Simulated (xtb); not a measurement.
# Frequency calculation, with input and output: BSiNH₅Cl

System: BSiNH₅Cl, SMILES NB[SiH2]Cl.
Method: GFN1-xTB (xtb 6.7.1).

The geometry was optimised with GFN1-xTB.

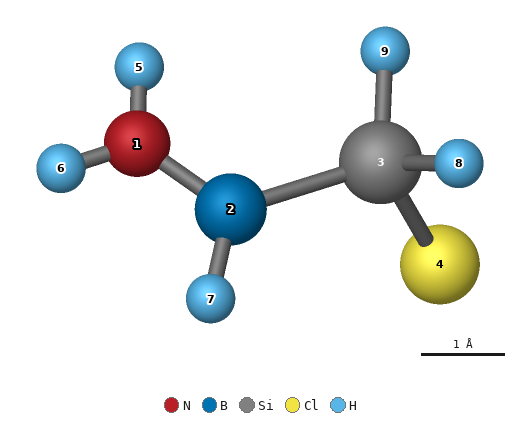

*The structure as given in the input (ball-and-stick view, seen at an oblique angle; atoms are numbered from 1 in the order of the input).*

### Results in brief

```json
{"quantity": "outcome", "value": "converged"}
{"quantity": "electrons treated", "value": "24"}
{"quantity": "total energy", "value": "−13.506881 hartree"}
{"quantity": "dispersion energy", "value": "−0.002927 hartree"}
{"quantity": "basis functions", "value": "38"}
{"quantity": "HOMO", "value": "−11.04 eV"}
{"quantity": "LUMO", "value": "−7.08 eV"}
{"quantity": "zero-point energy", "value": "0.056979 hartree"}
{"quantity": "dipole moment", "value": "3.63 D"}
{"quantity": "wavenumbers, lowest and highest", "value": "37 and 3602 cm⁻¹"}
{"quantity": "hardware", "value": "1 thread of Intel Xeon @ 2.50GHz (Skylake/Cascade Lake), 189 GiB of memory available, shared host"}
{"quantity": "wall time", "value": "1.1 s"}
{"quantity": "peak memory", "value": "0.073 GiB"}
```

Settings chosen away from the usual ones: method = gfn1-xtb; task = frequencies; x = {"hess_step": 0.05}; geo = {"prev": "A"}. These settings are looser than, or depart from, a standard set-up, so the numbers are not reference values for this system.

### Input (struc.tmol)
```
$coord
      0.568486310071      3.094029686589     -0.397484993054  n
     -0.940611178532      1.064917363010      0.392193759905  b
      0.203051072091     -2.523086732555      0.272422918126  si
     -2.032986262134     -4.549874693000     -2.052696105613  cl
      2.355014491031      2.894531299612     -1.009057058766  h
     -0.029441933022      4.896280388905     -0.399620383575  h
     -3.028418395542      1.703285745170      1.060665479230  h
      0.109320656310     -3.738596370437      2.740461928671  h
      2.795604136988     -2.841486687294     -0.606885544924  h
$end
```

### File .CHRG
```
0
```

### File .UHF
```
0
```

### File input.inp
```
$hess
   step=0.05
$end
```

Command:
```bash
xtb struc.tmol --hess --gfn 1 -I input.inp > out.txt 2> xtb.err
```

### What the program printed
```
* xtb version 6.7.1
   ID    Z sym.   atoms
    1    7 n      1
    2    5 b      2
    3   14 si     3
    4   17 cl     4
    5    1 h      5-9

           -------------------------------------------------
          |                Calculation Setup                |
           -------------------------------------------------

          program call               : xtb struc.tmol --hess --gfn 1 -I input.inp
          coordinate file            : struc.tmol
          omp threads                :                     1

           -------------------------------------------------
          |                 G F N 1 - x T B                 |
           -------------------------------------------------

      * Hamiltonian:
        H0-scaling (s, p, d)           1.850000    2.250000    2.000000
        zeta-weighting                 0.000000
      * Dispersion:
        s8                             2.400000
        a1                             0.630000
        a2                             5.000000
        s9                             0.000000
      * Repulsion:
        kExp                           1.500000
        rExp                           1.000000
      * Coulomb:
        alpha                          2.000000
        third order                    atomic
        anisotropic                    false
      * Halogen bond correction:
        rad-scale                      1.300000
        damping                        0.440000

          ...................................................
          :                      SETUP                      :
          :.................................................:
          :  # basis functions                  38          :
          :  # atomic orbitals                  36          :
          :  # shells                           20          :
          :  # electrons                        24          :
          :  # halogen bonds                     1          :
          :  max. iterations                   250          :
          :  Hamiltonian                  GFN1-xTB          :
          :  restarted?                      false          :
          :  GBSA solvation                  false          :
          :  PC potential                    false          :
          :  electronic temp.          300.0000000     K    :
          :  accuracy                    1.0000000          :
          :  -> integral cutoff          0.2500000E+02      :
          :  -> integral neglect         0.1000000E-07      :
          :  -> SCF convergence          0.1000000E-05 Eh   :
          :  -> wf. convergence          0.2000000E-04 e    :
          :  Broyden damping             0.4000000          :
          :  net charge                          0          :
          :  unpaired electrons                  0          :
          ...................................................

 iter      E             dE          RMSdq      gap      omega  full diag
   1    -13.5927041 -0.135927E+02  0.693E+00    4.38       0.0  T
   2    -13.6191507 -0.264466E-01  0.403E+00    4.10       1.0  T
   3    -13.6206029 -0.145220E-02  0.870E-01    3.91       1.0  T
   4    -13.6217925 -0.118959E-02  0.217E-01    3.93       1.0  T
   5    -13.6219203 -0.127796E-03  0.244E-02    3.97       1.4  T
   6    -13.6219234 -0.310750E-05  0.575E-03    3.97       5.8  T
   7    -13.6219236 -0.157356E-06  0.103E-03    3.97      32.2  T
   8    -13.6219236 -0.530989E-08  0.301E-04    3.97     110.9  T
   9    -13.6219236 -0.192642E-09  0.451E-05    3.97     738.7  T
  10    -13.6219236 -0.379430E-11  0.101E-05    3.97    3301.7  T

   *** convergence criteria satisfied after 10 iterations ***

         #    Occupation            Energy/Eh            Energy/eV
      -------------------------------------------------------------
         1        2.0000           -0.9136508             -24.8617
       ...           ...                  ...                  ...
         6        2.0000           -0.4912294             -13.3670
         7        2.0000           -0.4896279             -13.3235
         8        2.0000           -0.4820654             -13.1177
         9        2.0000           -0.4710329             -12.8175
        10        2.0000           -0.4504069             -12.2562
        11        2.0000           -0.4477075             -12.1827
        12        2.0000           -0.4058495             -11.0437 (HOMO)
        13                         -0.2600476              -7.0763 (LUMO)
        14                         -0.1677221              -4.5639
        15                         -0.1519601              -4.1350
        16                         -0.1263605              -3.4384
        17                         -0.1178266              -3.2062
       ...                                ...                  ...
        36                          1.4584020              39.6851
      -------------------------------------------------------------
                  HL-Gap            0.1458019 Eh            3.9675 eV
             Fermi-level           -0.3329486 Eh           -9.0600 eV

 SCC (total)                   0 d,  0 h,  0 min,  0.022 sec
 SCC setup                      ...        0 min,  0.000 sec (  1.079%)
 Dispersion                     ...        0 min,  0.000 sec (  0.374%)
 classical contributions        ...        0 min,  0.000 sec (  0.192%)
 integral evaluation            ...        0 min,  0.005 sec ( 22.996%)
 iterations                     ...        0 min,  0.006 sec ( 29.738%)
 molecular gradient             ...        0 min,  0.009 sec ( 43.750%)
 printout                       ...        0 min,  0.000 sec (  1.561%)

         :::::::::::::::::::::::::::::::::::::::::::::::::::::
         ::                     SUMMARY                     ::
         :::::::::::::::::::::::::::::::::::::::::::::::::::::
         :: total energy             -13.506881126607 Eh    ::
         :: gradient norm              0.000027028844 Eh/a0 ::
         :: HOMO-LUMO gap              3.967472703784 eV    ::
         ::.................................................::
         :: SCC energy               -13.621923561323 Eh    ::
         :: -> electrostatic           0.015051413987 Eh    ::
         :: repulsion energy           0.117969513542 Eh    ::
         :: dispersion energy         -0.002927078826 Eh    ::
         :: halogen bond corr.         0.000000000000 Eh    ::
         :: add. restraining           0.000000000000 Eh    ::
         :: total charge               0.000000000000 e     ::
         :::::::::::::::::::::::::::::::::::::::::::::::::::::

           -------------------------------------------------
          |                Numerical Hessian                |
           -------------------------------------------------
step length          :   0.05000
SCC accuracy         :   0.30000
Hessian scale factor :   1.00000
frozen atoms in %    :   0.00000    0
RMS gradient         :   0.00003
estimated CPU  time      0.02 min

writing file <hessian>.

 projected vibrational frequencies (cm⁻¹)
eigval :       -0.00    -0.00    -0.00    -0.00     0.00     0.00
eigval :       37.15   137.44   189.61   414.63   511.68   579.72
eigval :      621.56   636.05   668.37   755.62   834.66   869.99
eigval :      886.73  1137.39  1292.71  1545.12  2167.43  2183.39
eigval :     2412.64  3526.57  3602.22
           -------------------------------------------------
          |                Property Printout                |
           -------------------------------------------------

    * Orbital Energies and Occupations

         #    Occupation            Energy/Eh            Energy/eV
      -------------------------------------------------------------
         1        2.0000           -0.9136508             -24.8617
         2        2.0000           -0.7649385             -20.8150
         3        2.0000           -0.6111764             -16.6310
         4        2.0000           -0.5750076             -15.6468
         5        2.0000           -0.5647891             -15.3687
         6        2.0000           -0.4912293             -13.3670
         7        2.0000           -0.4896279             -13.3235
         8        2.0000           -0.4820654             -13.1177
         9        2.0000           -0.4710329             -12.8175
        10        2.0000           -0.4504069             -12.2562
        11        2.0000           -0.4477075             -12.1827
        12        2.0000           -0.4058495             -11.0437 (HOMO)
        13                         -0.2600475              -7.0763 (LUMO)
        14                         -0.1677220              -4.5639
        15                         -0.1519601              -4.1350
        16                         -0.1263605              -3.4384
        17                         -0.1178267              -3.2062
        18                         -0.0801404              -2.1807
        19                         -0.0541468              -1.4734
        20                         -0.0538582              -1.4656
        21                         -0.0459092              -1.2493
        22                         -0.0424696              -1.1557
        23                         -0.0416864              -1.1343
       ...                                ...                  ...
        36                          1.4584020              39.6851
      -------------------------------------------------------------
                  HL-Gap            0.1458019 Eh            3.9675 eV
             Fermi-level           -0.3329485 Eh           -9.0600 eV

  Mulliken/CM5 charges         n(s)   n(p)   n(d)
     1n    -0.42749 -0.81792   1.442  3.985  0.000
     2b     0.16633  0.02837   0.970  1.864  0.000
     3si    0.19001 -0.00659   1.256  1.842  0.712
     4cl   -0.08829 -0.04220   1.886  5.209 -0.007
     5h     0.20747  0.40458   0.793  0.000  0.000
     6h     0.20913  0.40520   0.791  0.000  0.000
     7h    -0.09439  0.01497   1.094  0.000  0.000
     8h    -0.07930  0.00889   1.079  0.000  0.000
     9h    -0.08345  0.00469   1.083  0.000  0.000

Wiberg/Mayer (AO) data.
largest (>0.10) Wiberg bond orders for each atom

 ---------------------------------------------------------------------------
     #   Z sym  total        # sym  WBO       # sym  WBO       # sym  WBO
 ---------------------------------------------------------------------------
     1   7 n    3.324 --     2 b    1.390     5 h    0.932     6 h    0.931
     2   5 b    3.381 --     1 n    1.390     3 si   0.982     7 h    0.917
     3  14 si   4.423 --     4 cl   1.449     2 b    0.982     8 h    0.934
                             9 h    0.934
     4  17 cl   1.504 --     3 si   1.449
     5   1 h    0.963 --     1 n    0.932
     6   1 h    0.966 --     1 n    0.931
     7   1 h    0.989 --     2 b    0.917
     8   1 h    0.990 --     3 si   0.934
     9   1 h    0.989 --     3 si   0.934
 ---------------------------------------------------------------------------

Topologies differ in total number of bonds
Writing topology from bond orders to xtbtopo.mol

 dipole moment from electron density (au)
     X       Y       Z
   0.6447   1.2708  -0.0778  total (Debye):    3.627

           -------------------------------------------------
          |               Frequency Printout                |
           -------------------------------------------------
 projected vibrational frequencies (cm⁻¹)
eigval :       -0.00    -0.00    -0.00    -0.00     0.00     0.00
eigval :       37.15   137.44   189.61   414.63   511.68   579.72
eigval :      621.56   636.05   668.37   755.62   834.66   869.99
eigval :      886.73  1137.39  1292.71  1545.12  2167.43  2183.39
eigval :     2412.64  3526.57  3602.22
 reduced masses (amu)
   1: 19.73   2: 22.73   3: 18.35   4: 26.38   5: 21.51   6: 27.40   7: 16.15   8: 16.10
   9: 10.01  10:  7.17  11:  8.25  12: 23.35  13:  3.94  14: 18.14  15:  4.46  16:  2.95
  17:  2.24  18:  2.64  19:  1.94  20:  4.73  21:  9.69  22:  3.26  23:  1.98  24:  1.68
  25:  1.75  26:  1.52  27:  2.15
Molecule has no symmetry elements
It seems to be the C1 point group
 IR intensities (km·mol⁻¹)
   1:  1.05   2:  0.14   3:  0.42   4:  1.74   5:  0.07   6:  1.90   7:  4.92   8:  3.90
   9:  6.84  10: 40.60  11:101.51  12:102.12  13:317.27  14:161.24  15: 21.94  16:490.22
  17:  5.81  18: 12.52  19:347.57  20: 59.27  21: 44.95  22:114.65  23:370.36  24:210.44
  25:182.43  26:  7.31  27:  2.31
 Raman intensities (Ä⁴*amu⁻¹)
   1:  0.00   2:  0.00   3:  0.00   4:  0.00   5:  0.00   6:  0.00   7:  0.00   8:  0.00
   9:  0.00  10:  0.00  11:  0.00  12:  0.00  13:  0.00  14:  0.00  15:  0.00  16:  0.00
  17:  0.00  18:  0.00  19:  0.00  20:  0.00  21:  0.00  22:  0.00  23:  0.00  24:  0.00
  25:  0.00  26:  0.00  27:  0.00
 output can be read by thermo (or use thermo option).
 writing <g98.out> molden fake output.
 recommended (thermochemical) frequency scaling factor: 1.0
           -------------------------------------------------
          |             Thermodynamic Functions             |
           -------------------------------------------------

c1  symmetry found (for desy threshold:  0.10E+00) used in thermo

          ...................................................
          :                      SETUP                      :
          :.................................................:
          :  # frequencies                          21      :
          :  # imaginary freq.                       0      :
          :  linear?                             false      :
          :  only rotor calc.                    false      :
          :  symmetry                               c1      :
          :  rotational number                       1      :
          :  scaling factor                  1.0000000      :
          :  rotor cutoff                   50.0000000 cm⁻¹ :
          :  imag. cutoff                  -20.0000000 cm⁻¹ :
          :.................................................:

    mode    ω/cm⁻¹     T·S(HO)/kcal·mol⁻¹    T·S(FR)/kcal·mol⁻¹   T·S(vib)
   ------------------------------------------------------------------------
       1     37.15    -1.61168 ( 23.36%)    -1.14387 ( 76.64%)    -1.25313
       2    137.44    -0.84652 ( 98.28%)    -0.75682 (  1.72%)    -0.84498
       3    189.61    -0.66535 ( 99.52%)    -0.66154 (  0.48%)    -0.66533
   ------------------------------------------------------------------------

   temp. (K)  partition function   enthalpy   heat capacity  entropy
                                   cal/mol     cal/K/mol   cal/K/mol   J/K/mol
 298.15  VIB   35.1                 2208.279     14.409     13.272
         ROT  0.138E+06              888.752      2.981     26.506
         INT  0.486E+07             3097.031     17.389     39.778
         TR   0.873E+27             1481.254      4.968     39.496
         TOT                        4578.2849    22.3576    79.2742   331.6834

       T/K    H(0)-H(T)+PV         H(T)/Eh          T*S/Eh         G(T)/Eh
   ------------------------------------------------------------------------
    298.15    0.729596E-02    0.642745E-01    0.376657E-01    0.266087E-01
   ------------------------------------------------------------------------

         :::::::::::::::::::::::::::::::::::::::::::::::::::::
         ::                  THERMODYNAMIC                  ::
         :::::::::::::::::::::::::::::::::::::::::::::::::::::
         :: total free energy         -13.480272400185 Eh   ::
         ::.................................................::
         :: total energy              -13.506881126607 Eh   ::
         :: zero point energy           0.056978514368 Eh   ::
         :: G(RRHO) w/o ZPVE           -0.030369787946 Eh   ::
         :: G(RRHO) contrib.            0.026608726422 Eh   ::
         :::::::::::::::::::::::::::::::::::::::::::::::::::::

           -------------------------------------------------
          | TOTAL ENERGY              -13.506881126607 Eh   |
          | TOTAL ENTHALPY            -13.442606650879 Eh   |
          | TOTAL FREE ENERGY         -13.480272400185 Eh   |
          | GRADIENT NORM               0.000027016002 Eh/α |
          | HOMO-LUMO GAP               3.967472694496 eV   |
           -------------------------------------------------

------------------------------------------------------------------------
------------------------------------------------------------------------
 total:
 *  cpu-time:     0 d,  0 h,  0 min,  1.040 sec
 * ratio c/w:     0.997 speedup
 SCF:
 *  cpu-time:     0 d,  0 h,  0 min,  0.022 sec
 * ratio c/w:     0.999 speedup
 analytical hessian:
 *  cpu-time:     0 d,  0 h,  0 min,  1.001 sec
 * ratio c/w:     0.997 speedup
```

### File vibspectrum
```
$vibrational spectrum
#  mode     symmetry     wave number   IR intensity    selection rules
#                         cm**(-1)      (km*mol⁻¹)        IR
     1                      -0.00         0.00000          -
     2                      -0.00         0.00000          -
     3                      -0.00         0.00000          -
     4                      -0.00         0.00000          -
     5                       0.00         0.00000          -
     6                       0.00         0.00000          -
     7        a             37.15         4.92065         YES
     8        a            137.44         3.89894         YES
     9        a            189.61         6.84002         YES
    10        a            414.63        40.60167         YES
    11        a            511.68       101.50595         YES
    12        a            579.72       102.12433         YES
    13        a            621.56       317.27387         YES
    14        a            636.05       161.24169         YES
    15        a            668.37        21.93743         YES
    16        a            755.62       490.21982         YES
    17        a            834.66         5.80774         YES
    18        a            869.99        12.51529         YES
    19        a            886.73       347.56523         YES
    20        a           1137.39        59.27031         YES
    21        a           1292.71        44.95469         YES
    22        a           1545.12       114.65157         YES
    23        a           2167.43       370.35817         YES
    24        a           2183.39       210.44426         YES
    25        a           2412.64       182.42785         YES
    26        a           3526.57         7.30502         YES
    27        a           3602.22         2.30868         YES
$end
```

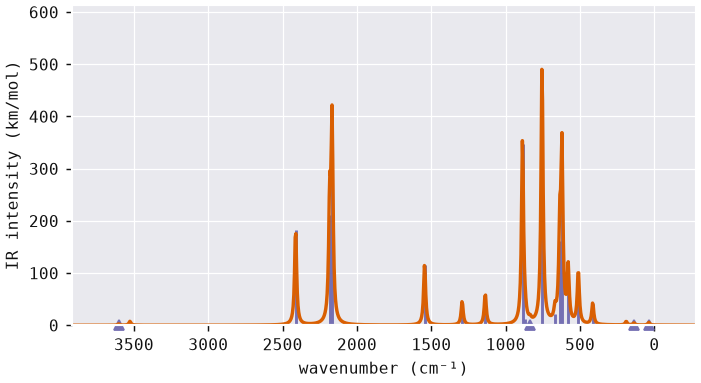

*Harmonic infrared spectrum, unscaled: sticks (degenerate modes added up, dark ones marked on the axis) with a Lorentzian envelope of 16 cm⁻¹ full width, scaled to the tallest stick.*

21 modes from 37 to 3602 cm⁻¹, none imaginary. The strongest line is at 756 cm⁻¹ (490 km/mol).
